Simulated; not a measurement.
```sh
dft run in.yaml --threads 2 --pin off --events-out ev --progress --plain --max-ram 22528MiB --backend cuda --devices 0, --max-vram 18GiB
```

```yaml
crystal:
  periodic: [false, false, false]
  atoms:
    - {symbol: C, position_ang: [-2.113233, 0.778901, 0.504759]}
    - {symbol: C, position_ang: [-0.981077, 0.082221, 0.478215]}
    - {symbol: C, position_ang: [-0.704693, -1.097671, 1.351651]}
    - {symbol: C, position_ang: [0.061659, 0.525112, -0.491286]}
    - {symbol: O, position_ang: [-0.033610, 1.458655, -1.244940]}
    - {symbol: O, position_ang: [1.150673, -0.255255, -0.430044]}
    - {symbol: C, position_ang: [2.197480, 0.098127, -1.325416]}
    - {symbol: H, position_ang: [-2.918212, 0.517990, 1.181959]}
    - {symbol: H, position_ang: [-2.248534, 1.625563, -0.157011]}
    - {symbol: H, position_ang: [-0.499482, -1.989918, 0.755464]}
    - {symbol: H, position_ang: [0.177629, -0.929414, 1.973750]}
    - {symbol: H, position_ang: [-1.556732, -1.299832, 2.001387]}
    - {symbol: H, position_ang: [1.852515, 0.045479, -2.359063]}
    - {symbol: H, position_ang: [2.994289, -0.621812, -1.151826]}
    - {symbol: H, position_ang: [2.547430, 1.111952, -1.125702]}
basis:
  gaussian: {orbitals: def2-TZVPP}
hamiltonian: {xc: {name: wB97M-V}}
output: {forces: true, orbitals: {seedname: orbitals}}
```

Work out the structure from the coordinates.

It has 15 atoms: 5 carbon, 8 hydrogen and 2 oxygen (C₅H₈O₂). SMILES: `C=C(C)C(=O)OC`. It has no ring. Among its groups: ester, alkene. This geometry has Cs symmetry. Coordination: 3 C trigonal planar; 2 C tetrahedral; 1 O bent.

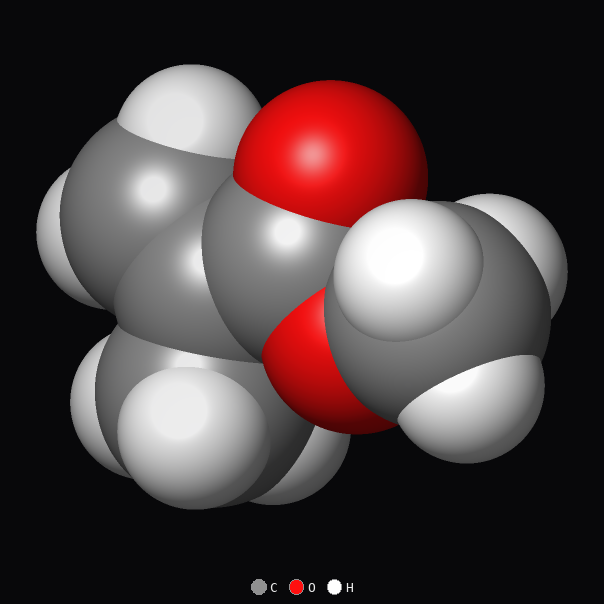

The wB97M-V/def2-TZVPP single point behind this (15 atoms in its input) took 6 s on one NVIDIA H100 GPU, with 2 threads of AMD EPYC 7R13. The host and GPU were shared, and the program was a development build.
